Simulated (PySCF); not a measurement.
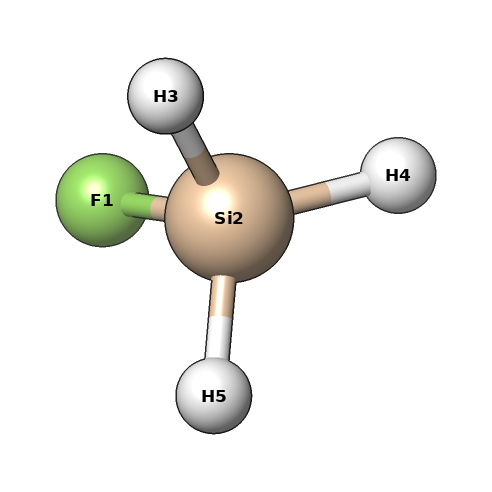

The computed structure is the end point of a GFN2-xTB optimisation. No frequency run is at hand to confirm it as a minimum. Method: B3LYP/pcJ-1 indirect spin-spin coupling, non-relativistic, gas phase (PySCF 2.14.0). Isotopes: 19F, 1H, 29Si.

Give the spin–spin coupling constants of these pairs, with the number of bonds between them: F1/Si2, Si2/H4, Si2/H5, Si2/H3, F1/H4, F1/H5, F1/H3, H3/H5, H3/H4, H4/H5.

| pair | bonds apart | J (Hz) |
| --- | --- | --- |
| F1, Si2 | 1 | 361.6 |
| Si2, H4 | 1 | −238.9 |
| Si2, H5 | 1 | −239.1 |
| Si2, H3 | 1 | −239.1 |
| F1, H4 | 2 | 42.6 |
| F1, H5 | 2 | 42.9 |
| F1, H3 | 2 | 43.0 |
| H3, H5 | 2 | 18.2 |
| H3, H4 | 2 | 18.1 |
| H4, H5 | 2 | 18.1 |

Density functionals are unreliable for couplings to fluorine, so those rows may be far off.

The geometry is semi-empirical. Around Si such bond lengths and angles can be off by a tenth of an ångström or more and by several degrees, and values that hang on the shape move with them.

Time and hardware: the B3LYP/pcJ-1 indirect spin-spin coupling run behind this (5 atoms in its input) took 4.2 s on one thread (processor not recorded).
